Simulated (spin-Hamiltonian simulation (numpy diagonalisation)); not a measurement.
# Angular dependence of the EPR lines of Eu²⁺

Each point is a computed resonance of Eu²⁺ at 9.4 GHz for one direction of the field in the zy plane; larger points absorb more strongly. Spin S = 7/2; g = 1.9958; D = −396 MHz. Nuclei are left out.

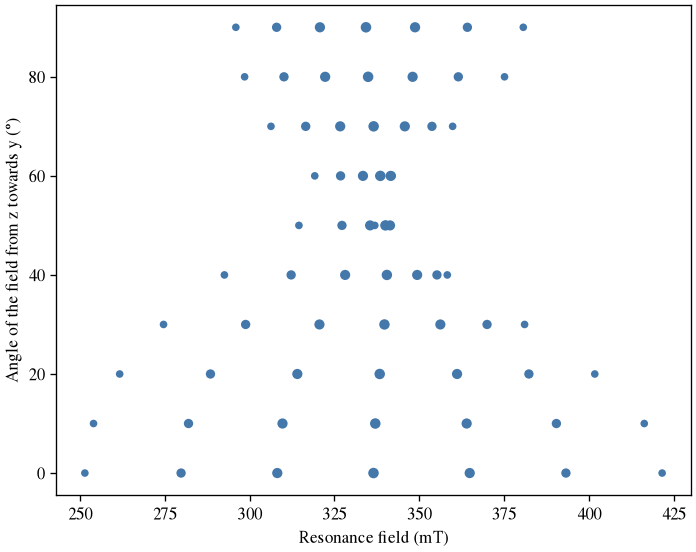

A spin of 7/2 has seven allowed transitions in a strong field. With the field along z the lines run from 251.4 to 421.6 mT.
